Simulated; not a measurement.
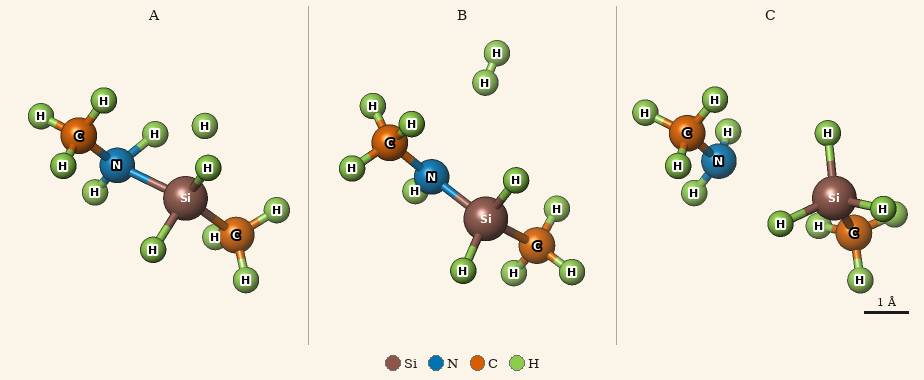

Three geometries of C$_{2}$H$_{11}$NSi: a saddle point and the two minima that it joins, in shuffled order. A ball-and-stick model, seen from a free direction. Sticks join atoms that are closer than about 1.2 times the sum of their covalent radii (a little more with hydrogen).

Stationary points at PBE0-D4/def2-TZVP, single-point energies with CCSD(T)/CBS, PBE-QIDH, BHLYP-D4, B2PLYP (def2-TZVPP where no basis is named). The energies are electronic, without zero-point or thermal terms, and both ends are the minima reached downhill from the saddle, with any fragments still in contact. CCSD(T)/CBS stands for a frozen-core estimate: MP2 correlation extrapolated from def2-TZVPP and def2-QZVPP, CCSD(T) minus MP2 from the smaller set.

### Identify the saddle point and describe the reaction.

Frame A is the saddle point. Counted by bonded pieces, B holds C₂H₉NSi + H₂ and C holds CH₅N + CH₆Si. From B over the saddle to C, bonds form: H–Si (4.19 → 1.93 → 1.49 Å), H–N (2.62 → 1.19 → 1.01 Å). Bonds break: N–Si (1.72 → 1.87 → 3.21 Å), H–H (0.75 → 1.17 → 3.20 Å). The saddle has one imaginary mode, 1283i cm⁻¹. With CCSD(T)/CBS the barrier is 2.06 eV from B and 1.84 eV from C, and C lies 0.22 eV above B.

```csv
level,barrier from B (eV),barrier from C (eV),C less B (eV)
CCSD(T)/CBS,2.06,1.84,0.22
PBE-QIDH,1.97,1.77,0.20
BHLYP-D4,2.16,1.98,0.18
B2PLYP,2.09,1.88,0.20
```

Against CCSD(T)/CBS, B2PLYP comes closest on the barrier from B (+0.02 eV) and BHLYP-D4 misses most (+0.10 eV).

Limits of the set-up: the start holds two separate molecules, 2.6 Å apart at their closest, whose relative position is a soft coordinate.

Timing: 12 of the runs behind this (inputs of 15 atoms) needed 0.85 to 60 s of wall time each (median 1.8 s), on 8 threads of Intel Xeon 6975P-C. Of these: BHLYP-D4/def2-TZVPP (3 runs), 0.85 to 0.9 s each; PBE0-D4/def2-TZVP vibrational analysis (3 runs), 54 to 60 s each. Launch command: `dft run in.yaml --threads 8 --pin off --events-out ev --progress --plain --max-ram 19148MiB`. Each time covers all that its run computed. The hosts were shared with other jobs. The program was a development build.
